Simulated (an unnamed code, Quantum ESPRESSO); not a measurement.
# In2S2, 1 layer: the dipole at a withheld member of a series

Method. Quantum ESPRESSO 7.5, PBE, GBRV ultrasoft. Cell and atoms are relaxed without a field with a D3(BJ) correction and then held. Sawtooth field with dipole correction, 17 Å of vacuum in the starting cell, Fermi-Dirac smearing of 0.002 Ry; bands along a path at each field. The series steps the field along the normal.

| field along the normal | dipole (e Å) |
| --- | --- |
| 0 V/Å | 0.0000 |
| 0.05 V/Å | 0.0244 |
| 0.1 V/Å | 0.0487 |
| 0.2 V/Å | 0.0976 |
| 0.3 V/Å | 0.1464 |

One more run was made and is withheld. What is the dipole at 0.4 V/Å?

**Fit.** The rows at 0.2 V/Å and 0.3 V/Å give a slope of (0.1464 − (0.0976))/(0.3 − (0.2)) = 0.488, so a straight line gives 0.1952 e Å. A parabola through these and the row at 0.1 V/Å gives 0.1951 e Å.

**The withheld run.** 0.1952 e Å. The line misses by 0.0000 and the parabola by −0.0001 e Å. Both misses are under 5 % of the step from the nearer row.

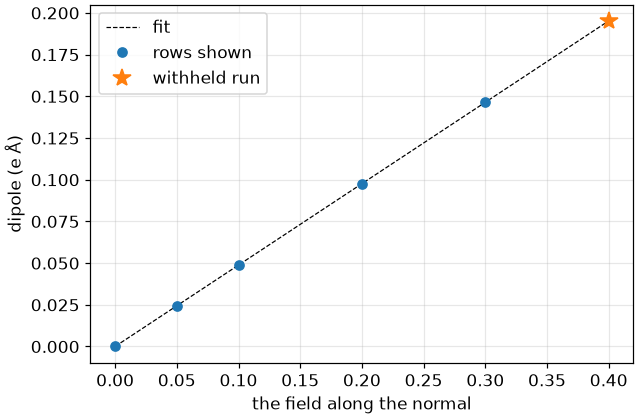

The rows shown, the fit and the withheld run.

Caveats: Ions are held; semilocal gaps are too small; in strong fields empty levels can belong to the vacuum; one stacking. Members without a usable value, or on the other side of zero field or charge, are not listed.

Measured cost of this study's runs, whether or not they are used above (PBE, InS, 4 atoms), all on 4 MPI ranks of Arm Neoverse V2, shared host:

| program | run | k-mesh | cutoff | runs | wall time |
| --- | --- | --- | --- | --- | --- |
| Quantum ESPRESSO's pw.x | SCF | 6×6×1 | 40 Ry | 11 | 24 to 30 s each |
| Quantum ESPRESSO's pp.x | post-processing | – | – | 11 | 1.1 s each |
| Quantum ESPRESSO's pw.x | bands at fixed density | – | 40 Ry | 11 | 22 to 26 s each |

Each time is that of one step. Some steps read the files of earlier runs, which need not all be listed here.
